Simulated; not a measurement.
CrCl₃: geometry relaxation (part 1 of 3)

CrCl₃ (16 atoms in the cell), computed with DFT, PBE, dispersion d3bj, plane waves, PAW, Ueff = 3.7 eV on Cr d, spin-polarised.

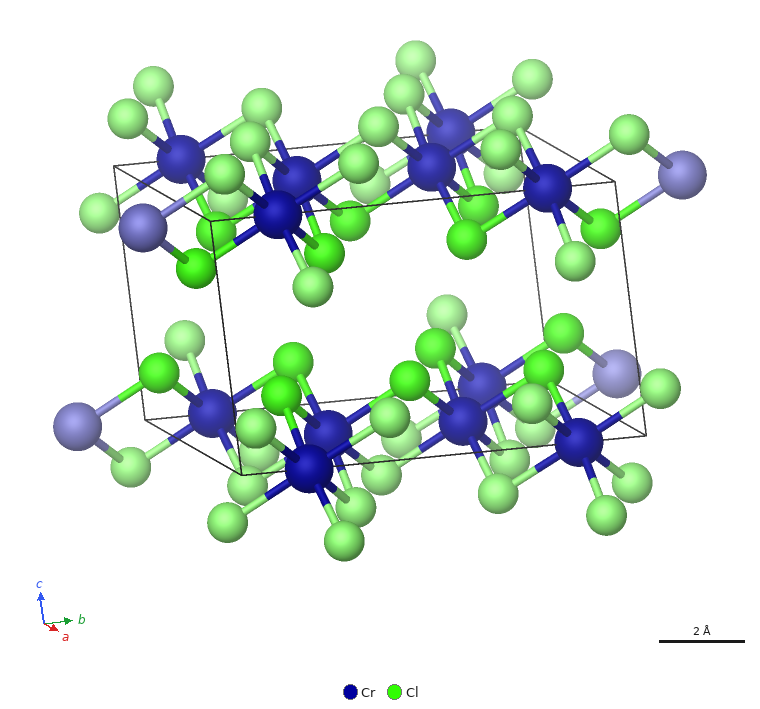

*The structure as given in the input (ball-and-stick view of the cell of the calculation, seen slightly off an axis; neighbours outside the cell are drawn fainter).*

**Key numbers**

```tsv
quantity	value
outcome	converged
space group (tolerance 0.01 Å)	C2/m (12)
electrons treated	140
free energy	−26477.4087 eV
Fermi energy	4.320 eV
gap on the k-point mesh	2.31 eV
net moment of the cell	0.00 μB
integrated absolute moment	14.15 μB
pressure	0.00 GPa
final volume	362.22 Å³
largest force (length of the vector) at the end	0.001 eV/Å
final cell	a = 6.000 Å, b = 10.410 Å, c = 6.114 Å, α = 90.00°, β = 108.47°, γ = 90.00°
hardware	4 threads of Intel Xeon @ 2.50GHz (Skylake/Cascade Lake), 12 GiB of memory available, shared host
wall time	2.1 min (CPU time 8.2 min)
peak memory	1.4 GiB
```

**Remarks**

These settings are looser than, or depart from, a standard set-up, so the numbers are not reference values for this system. Warnings of the run: the cutoff is below the recommended one.

**The input**
```yaml
crystal:
  lattice:
    - [6.0173138332, 0.0, 0.0070593556]
    - [0.0, 10.4151891348, 0.0]
    - [-1.9566869352, 0.0, 5.7808189105]
  atoms:
    - { symbol: Cr, position: [0.5, -0.3333984144, 0.0], spin: 3.12 }
    - { symbol: Cr, position: [0.5, 0.3333984144, 0.0], spin: 3.12 }
    - { symbol: Cl, position: [0.2224250814, 0.0, 0.2338957731] }
    - { symbol: Cl, position: [0.7775749186, 0.0, 0.7661042269] }
    - { symbol: Cl, position: [0.7507858062, -0.175870204, 0.2315356657] }
    - { symbol: Cl, position: [0.2492141938, 0.1758702039, 0.7684643343] }
    - { symbol: Cl, position: [0.2492141938, -0.175870204, 0.7684643343] }
    - { symbol: Cl, position: [0.7507858062, 0.1758702039, 0.2315356657] }
    - { symbol: Cr, position: [1.0, 0.1666015856, 0.0], spin: -3.12 }
    - { symbol: Cr, position: [1.0, 0.8333984144, 0.0], spin: -3.12 }
    - { symbol: Cl, position: [0.7224250814, 0.5, 0.2338957731] }
    - { symbol: Cl, position: [1.2775749186, 0.5, 0.7661042269] }
    - { symbol: Cl, position: [1.2507858062, 0.324129796, 0.2315356657] }
    - { symbol: Cl, position: [0.7492141938, 0.675870204, 0.7684643343] }
    - { symbol: Cl, position: [0.7492141938, 0.324129796, 0.7684643343] }
    - { symbol: Cl, position: [1.2507858062, 0.675870204, 0.2315356657] }
basis:
  ecutwfc: 300
  ecutrho_ratio: 4
kpoints:
  mp_grid: { grid: [4, 2, 4] }
hamiltonian:
  xc: pbe
  hubbard: { sites: [{ species: Cr, l: d, u_eff: 3.7 }] }
  dispersion: d3bj
scf:
  occupations: { method: gaussian, width: 0.05 }
  lower_state_search: "off"
output:
  forces: true
  stress: true
  eigenvalues: true
  populations: true
magnetization:
  spin_polarized: true
relax:
  f_tol: 0.01
  max_steps: 30
  cell: { stress_tol: 0.05 }
checkpoint:
  read: start.run
  write: ck
  compress: false
  write_wavefunctions: false
  write_every: 100000
```

Run as:
```bash
dft run input.yaml --threads 4 --pin off --max-ram 10240MiB --backend cpu --events-out ev --progress --plain --runs-dir out
```

**Output**
```
Warning: basis.ecutwfc = 300 eV is below the records' recommended 420 eV, and the density's cutoff is lower with it unless basis.ecutrho_ratio is high enough to keep the records' density cutoff: compare with a run at a higher cutoff
Warning: basis.ecutrho_ratio = 4 (ecutrho = 1200 eV) is below the records' recommended 1680 eV
Warning: checkpoint.read: spin seed differs: saved 64e092779788…, current 4fe650774eab…; the loaded state replaces the seed-built initial guess (but the starting_ns of a DFT+U solve that opens without the state's occupation matrices), so the run may converge into the producing seed's basin, or, where the symmetry group that follows from this deck's starting moments and starting_ns does not hold the saved magnetisation, lose that magnetisation at its first build. Where atoms have moved since the state was saved, this difference can also decide whether moments are moved with them. A self-consistent run of this deck without the state starts from its starting moments and, under a DFT+U term, its starting_ns
Cr: projections on atomic orbitals take those of the free atom [Ne] 3s2 3p6 3d5 4s1, of charge +0.00 (hamiltonian.pseudopotentials.projection_atoms); the dataset's partial waves leave at most 7.0e-7 of an orbital's norm unspanned inside its sphere
Cl: projections on atomic orbitals take those of the free atom [Ne] 3s2 3p5, of charge +0.00 (hamiltonian.pseudopotentials.projection_atoms); the dataset's partial waves leave at most 2.1e-7 of an orbital's norm unspanned inside its sphere
Engine: dft, x86_64-unknown-linux-gnu
Pseudopotentials: kind: paw
Pseudopotential: Cr, paw, valence charge 14, recommended cutoff 420 eV (normal), Cr.paw
Pseudopotential: Cl, paw, valence charge 7, recommended cutoff 420 eV (normal), Cl.paw
Functional definition: PBE
  parameter kappa = 0.804
  parameter beta = 0.06672455060314922
  exchange = pbe_x(kappa = kappa, mu = beta*pi^2/3)
  correlation = pbe_c(beta = beta)
Crystal: 16 atoms, lattice volume = 362.436 Å³
Basis set: ecut = 300 eV, 4261 PW (Γ), exchange–correlation on 72×120×72 points (8 copies of the dense FFT grid, shifted against one another)
Bands: 93, of which v1, the nominal top of the filled ones, is band 70 counted from 1 (69 counted from 0)
Symmetry: 4 space group operations
Space group: P2/m (ITA 10), of the structure as read, at distance tolerance 7.1e-5 Å
Magnetic group: BNS 10.49 (UNI 56), of the structure as read, at distance tolerance 7.1e-5 Å
k-points: 20 of 32
Non-local potential: Cr, projectors of the file, l = 0: 3, l = 1: 2, l = 2: 3, l = 3: 1
Non-local potential: Cl, projectors of the file, l = 0: 2, l = 1: 2, l = 2: 2
PAW form: soft (Blöchl's): semilocal exchange-correlation on the pseudo side does not see the compensation charge
PAW one-centre angular grid: Cr, 590 points (default); XC on 64 Gauss nodes
PAW one-centre angular grid: Cl, 110 points (default); XC on 64 Gauss nodes
Initial density: read from a saved state, or passed on in memory by an earlier SCF of this step, an earlier step, the calling program or the single point that the run made first
Starting moments: Σ|m| = 12.48 μB on 4 of 16 sites; this step starts from the density that it was given
Initial wavefunctions: pseudopotential atomic-orbital guess
Functional: x = pbe(κ = 0.804, μ = 0.2195149727645171), c = pbe(β = 0.06672455060314922)
the translation (0.5, 0.5, 0) carries every atom to within crystal.symmetry.tolerance of an atom of its element with the starting moment reversed, but both spin channels are solved: the run starts from a saved state that isn't shown to keep it, or this solve from the single point that its walk made first
iter 1 solved again at ethr=2.21e-7 eV; its pass at ethr=3.10e-3 eV (dr2=3.10e-4 eV) is discarded
SCF iter   1: F=—  HF=-26477.398394 eV  |F-HF|=—  |Δ(HF+E_count)|=         —  Δρ=3.51e-7 (↑3.51e-7 ↓3.40e-7)  dr2=1.07e-9  dr2_m=5.58e-11  M=0.000 μB ∫|m|=14.158 μB  β_m=0.30  ethr=2.21e-7  ⟨swp⟩=6.8  Hψ=25277  notcnv=0  defer=2
eigensolver tolerance schedule: the retry pair's looser diagonalisation over-reported the residual by 290513.87 of it (diagonalisation noise at an unbounded share of the residual, at the tolerance the schedule requests for it); recorded, not acted on — ethr = c·dr2/N_el stays at c = 1.0e-1
preconditioner: auto → Resta (q_TF=auto, 2.328 Å⁻¹)  ε∞=4.8  [insulator: Δε(μ)=2.313 eV  Ē_g=10.402 eV  σ=0.050 eV  W_gap=1.00  n_scr=82 (ndim 8)  ℏωp=20.3 eV  f_vac=0.077  D(μ)=0.00/eV (n_scr^D=0)  ε∞_Penn≈4.8]
spin=Collinear: Resta preconditioning applied to the charge; magnetization (m = ρ↑ − ρ↓) channel mixes plain (no charge-response kernel on spin).
SCF iter   2: F=—  HF=-26477.398462 eV  |F-HF|=—  |Δ(HF+E_count)|=   6.84e-5  Δρ=1.54e-7 (↑1.53e-7 ↓1.54e-7)  dr2=2.34e-10  dr2_m=1.26e-11  M=0.000 μB ∫|m|=14.158 μB  β_m=0.28  ethr=1.00e-12  ⟨swp⟩=11.1  Hψ=16344  notcnv=0
SCF iter   3: F=-26477.398462 eV  HF=-26477.398462 eV  |F-HF|=3.64e-12  |Δ(HF+E_count)|=  3.64e-12  Δρ=1.00e-7 (↑1.00e-7 ↓1.00e-7)  dr2=8.35e-11  dr2_m=5.29e-12  M=0.000 μB ∫|m|=14.158 μB  ethr=1.00e-12  ⟨swp⟩=1.0  Hψ=7726  notcnv=0
SCF 1 converged in 3 iterations: F = -26477.398462 eV  dr2 = 8.35e-11
  greatest PAW one-centre occupation: 1.000 electrons in one spin orbital (limit 2), on the Cr atom at site 9 (counted from 0), in its partial waves of l = 0
relax step   1: F+E_penalty+E_count = -26477.39846223 eV  Δ(F+E_penalty+E_count) = +0.000e0 eV  max|allowed force component| = 2.318e-2 eV/Å  Δτ_max = 0.0000 Å  P = -0.034 GPa  Ω = 362.436 Å³  (3 SCF iters, dr2 threshold 1.00e-7 eV, accepted)
Crystal: 16 atoms, lattice volume = 361.536 Å³
Basis set: ecut = 300 eV, 4257 PW (Γ), exchange–correlation on 72×120×72 points (8 copies of the dense FFT grid, shifted against one another)
Initial density: handed on by an earlier stage of this run
Initial wavefunctions: those handed on with the density
the translation (0.5, 0.5, 0) carries every atom to within crystal.symmetry.tolerance of an atom of its element with the starting moment reversed, but both spin channels are solved: the run starts from a saved state that isn't shown to keep it, or this solve from the single point that its walk made first
iter 1 solved again at ethr=1.54e-6 eV; its pass at ethr=3.10e-3 eV (dr2=2.15e-3 eV) is discarded
SCF iter   1: F=—  HF=-26477.423136 eV  |F-HF|=—  |Δ(HF+E_count)|=         —  Δρ=5.78e-4 (↑5.78e-4 ↓5.78e-4)  dr2=1.90e-3  dr2_m=5.72e-4  M=0.000 μB ∫|m|=14.161 μB  β_m=0.30  ethr=1.54e-6  ⟨swp⟩=3.0  Hψ=18186  notcnv=0
preconditioner: auto → Resta (q_TF=auto, 2.329 Å⁻¹)  ε∞=4.8  [insulator: Δε(μ)=2.300 eV  Ē_g=10.403 eV  σ=0.050 eV  W_gap=1.00  n_scr=82 (ndim 8)  ℏωp=20.3 eV  f_vac=0.076  D(μ)=0.00/eV (n_scr^D=0)  ε∞_Penn≈4.8]
spin=Collinear: Resta preconditioning applied to the charge; magnetization (m = ρ↑ − ρ↓) channel mixes plain (no charge-response kernel on spin).
SCF iter   2: F=—  HF=-26477.423373 eV  |F-HF|=—  |Δ(HF+E_count)|=   2.37e-4  Δρ=4.02e-4 (↑4.02e-4 ↓4.02e-4)  dr2=6.27e-4  dr2_m=2.94e-4  M=0.000 μB ∫|m|=14.158 μB  β_m=0.50  ethr=1.36e-6  ⟨swp⟩=1.0  Hψ=3720  notcnv=0
SCF iter   3: F=—  HF=-26477.423791 eV  |F-HF|=—  |Δ(HF+E_count)|=   4.18e-4  Δρ=1.53e-4 (↑1.53e-4 ↓1.53e-4)  dr2=1.60e-4  dr2_m=3.52e-5  M=0.000 μB ∫|m|=14.161 μB  β_m=0.49  ethr=4.48e-7  ⟨swp⟩=2.1  Hψ=5396  notcnv=0
SCF iter   4: F=—  HF=-26477.423850 eV  |F-HF|=—  |Δ(HF+E_count)|=   5.89e-5  Δρ=4.08e-5 (↑4.08e-5 ↓4.08e-5)  dr2=8.47e-6  dr2_m=2.67e-6  M=0.000 μB ∫|m|=14.160 μB  β_m=0.75  ethr=1.14e-7  ⟨swp⟩=2.0  Hψ=5392  notcnv=0
SCF iter   5: F=—  HF=-26477.423937 eV  |F-HF|=—  |Δ(HF+E_count)|=   8.69e-5  Δρ=1.39e-5 (↑1.39e-5 ↓1.39e-5)  dr2=1.11e-6  dr2_m=3.27e-7  M=0.000 μB ∫|m|=14.160 μB  β_m=0.87  ethr=6.05e-9  ⟨swp⟩=2.0  Hψ=6440  notcnv=0
SCF iter   6: F=—  HF=-26477.423938 eV  |F-HF|=—  |Δ(HF+E_count)|=   1.29e-6  Δρ=3.26e-6 (↑3.25e-6 ↓3.26e-6)  dr2=1.23e-7  dr2_m=9.14e-9  M=0.000 μB ∫|m|=14.160 μB  β_m=0.89  ethr=7.91e-10  ⟨swp⟩=2.0  Hψ=6440  notcnv=0
SCF iter   7: F=-26477.423938 eV  HF=-26477.423938 eV  |F-HF|=1.15e-9  |Δ(HF+E_count)|=   3.18e-8  Δρ=9.17e-7 (↑9.17e-7 ↓9.00e-7)  dr2=9.14e-9  dr2_m=7.81e-10  M=0.000 μB ∫|m|=14.160 μB  ethr=8.39e-11  ⟨swp⟩=7.1  Hψ=12438  notcnv=0
SCF 2 converged in 7 iterations: F = -26477.423938 eV  dr2 = 9.14e-9
[... from here on the iterations of each SCF are left out, up to the last one ...]
relax step   2: F+E_penalty+E_count = -26477.42393830 eV  Δ(F+E_penalty+E_count) = -2.548e-2 eV  max|allowed force component| = 2.237e-2 eV/Å  Δτ_max = 0.0075 Å  P = +0.073 GPa  Ω = 361.536 Å³  energy of the carried Pulay correction = +2.541e-2 eV  (7 SCF iters, dr2 threshold 1.17e-7 eV, accepted)
Crystal: 16 atoms, lattice volume = 362.697 Å³
the translation (0.5, 0.5, 0) carries every atom to within crystal.symmetry.tolerance of an atom of its element with the starting moment reversed, but both spin channels are solved: the run starts from a saved state that isn't shown to keep it, or this solve from the single point that its walk made first
preconditioner: auto → Resta (q_TF=auto, 2.328 Å⁻¹)  ε∞=4.8  [insulator: Δε(μ)=2.316 eV  Ē_g=10.405 eV  σ=0.050 eV  W_gap=1.00  n_scr=82 (ndim 8)  ℏωp=20.3 eV  f_vac=0.078  D(μ)=0.00/eV (n_scr^D=0)  ε∞_Penn≈4.8]
spin=Collinear: Resta preconditioning applied to the charge; magnetization (m = ρ↑ − ρ↓) channel mixes plain (no charge-response kernel on spin).
SCF 3 converged in 6 iterations: F = -26477.392331 eV  dr2 = 2.56e-8
relax step   3: F+E_penalty+E_count = -26477.39233084 eV  Δ(F+E_penalty+E_count) = +3.161e-2 eV  max|allowed force component| = 5.320e-3 eV/Å  Δτ_max = 0.0056 Å  P = -0.053 GPa  Ω = 362.697 Å³  energy of the carried Pulay correction = -7.358e-3 eV  (6 SCF iters, dr2 threshold 1.55e-7 eV, accepted)
Crystal: 16 atoms, lattice volume = 361.771 Å³
Basis set: ecut = 300 eV, 4253 PW (Γ), exchange–correlation on 72×120×72 points (8 copies of the dense FFT grid, shifted against one another)
the translation (0.5, 0.5, 0) carries every atom to within crystal.symmetry.tolerance of an atom of its element with the starting moment reversed, but both spin channels are solved: the run starts from a saved state that isn't shown to keep it, or this solve from the single point that its walk made first
preconditioner: auto → Resta (q_TF=auto, 2.329 Å⁻¹)  ε∞=4.8  [insulator: Δε(μ)=2.306 eV  Ē_g=10.403 eV  σ=0.050 eV  W_gap=1.00  n_scr=82 (ndim 8)  ℏωp=20.3 eV  f_vac=0.076  D(μ)=0.00/eV (n_scr^D=0)  ε∞_Penn≈4.8]
spin=Collinear: Resta preconditioning applied to the charge; magnetization (m = ρ↑ − ρ↓) channel mixes plain (no charge-response kernel on spin).
SCF 4 converged in 7 iterations: F = -26477.418370 eV  dr2 = 3.83e-9
relax step   4: F+E_penalty+E_count = -26477.41836951 eV  Δ(F+E_penalty+E_count) = -2.604e-2 eV  max|allowed force component| = 4.370e-3 eV/Å  Δτ_max = 0.0040 Å  P = +0.045 GPa  Ω = 361.771 Å³  energy of the carried Pulay correction = +1.877e-2 eV  (7 SCF iters, dr2 threshold 1.54e-8 eV, rejected (line search))
Crystal: 16 atoms, lattice volume = 362.239 Å³
the translation (0.5, 0.5, 0) carries every atom to within crystal.symmetry.tolerance of an atom of its element with the starting moment reversed, but both spin channels are solved: the run starts from a saved state that isn't shown to keep it, or this solve from the single point that its walk made first
preconditioner: auto → Resta (q_TF=auto, 2.329 Å⁻¹)  ε∞=4.8  [insulator: Δε(μ)=2.312 eV  Ē_g=10.405 eV  σ=0.050 eV  W_gap=1.00  n_scr=82 (ndim 8)  ℏωp=20.3 eV  f_vac=0.078  D(μ)=0.00/eV (n_scr^D=0)  ε∞_Penn≈4.8]
spin=Collinear: Resta preconditioning applied to the charge; magnetization (m = ρ↑ − ρ↓) channel mixes plain (no charge-response kernel on spin).
SCF 5 converged in 8 iterations: F = -26477.405381 eV  dr2 = 3.54e-11
```
